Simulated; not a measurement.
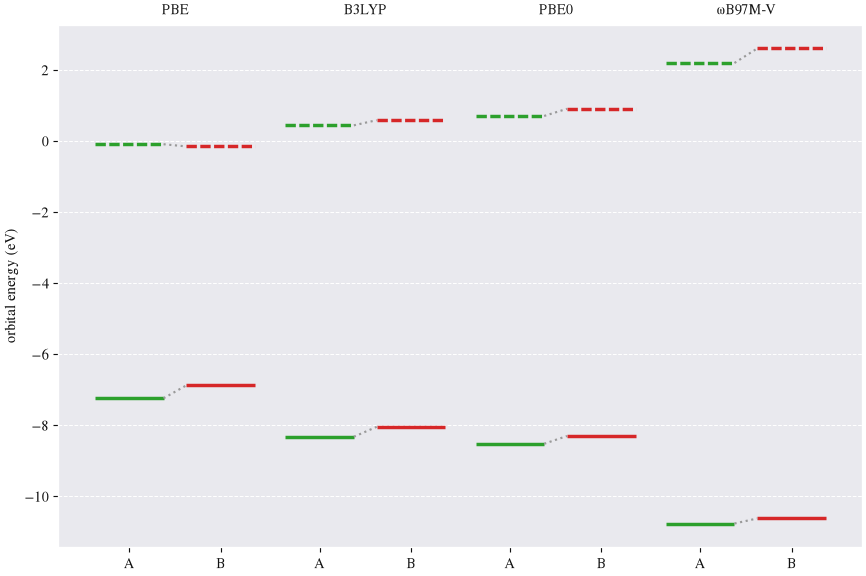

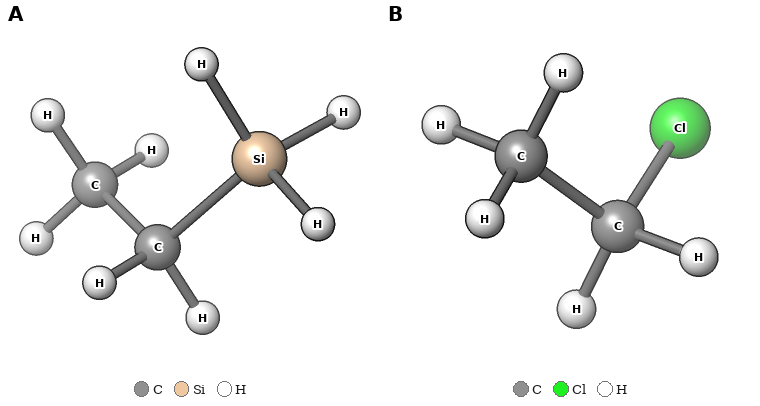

One change: A, C₂H₈Si (SMILES CC[SiH3]), becomes B, C₂H₅Cl (SMILES CCCl). SiH₃ on C is replaced by Cl. HOMO (solid) and LUMO (dashed) computed in def2-TZVPP at PBE0-D4/def2-TZVP geometries, both minima by their frequencies, gas phase. Empty levels above zero depend strongly on the basis.

### What does the change do to HOMO and LUMO?

PBE: the HOMO rises by 0.36 eV, the LUMO falls by 0.06 eV, and the separation goes from 7.15 to 6.72 eV. B3LYP: the HOMO rises by 0.28 eV, the LUMO rises by 0.15 eV, and the separation goes from 8.76 to 8.63 eV. PBE0: the HOMO rises by 0.22 eV, the LUMO rises by 0.20 eV, and the separation goes from 9.22 to 9.21 eV. ωB97M-V: the HOMO rises by 0.14 eV, the LUMO rises by 0.41 eV, and the separation goes from 12.96 to 13.23 eV.

### Do the functionals agree on the effect?

Not on every direction; the HOMO shift lies between 0.14 and 0.36 eV and the LUMO shift between −0.06 and 0.41 eV, while the separations themselves differ by up to 6.5 eV between functionals.
